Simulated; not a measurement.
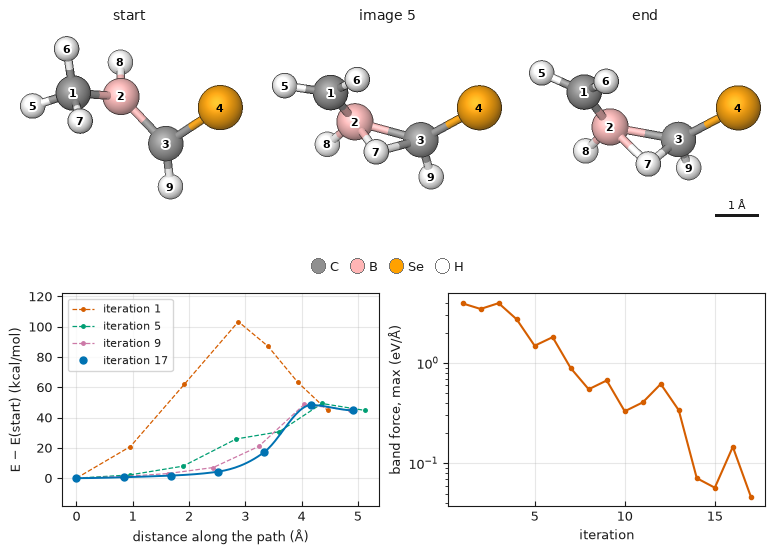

A nudged-elastic-band calculation for C2H5BSe. Images are numbered from 0 (start) to 6 (end). The plot follows the band through its iterations. The picture is a ball-and-stick view, seen from a free direction.

Theory: RKS PBE/def2-SVP. Set-up: 5 movable images; climbing image; force threshold 0.05 eV/Å; iteration limit 60; starting path through a guess of the saddle point.

Question: Judge this run.

Answer: The result is final at these settings. The band converged in 17 iterations. The largest component of the band force went from 3.9 to 0.047 eV/Å. The climbing image converged on the top of the path. Its vibrational analysis gives one imaginary mode (972i cm⁻¹), as a transition state must have. The first iteration put the highest image at 103.4 kcal/mol. The energy climbs by 48.3 kcal/mol to image 5 and then falls by 3.5 kcal/mol, so the end point sits at +44.8 kcal/mol.

Wall-clock times: PBE/def2-SVP vibrational analysis, 43 s; PBE/def2-SVP path search (9 atoms), 2 min. They ran on 2 threads of Arm Neoverse V2. This isn't a like-for-like benchmark. The hosts were shared, and the program was a development build.
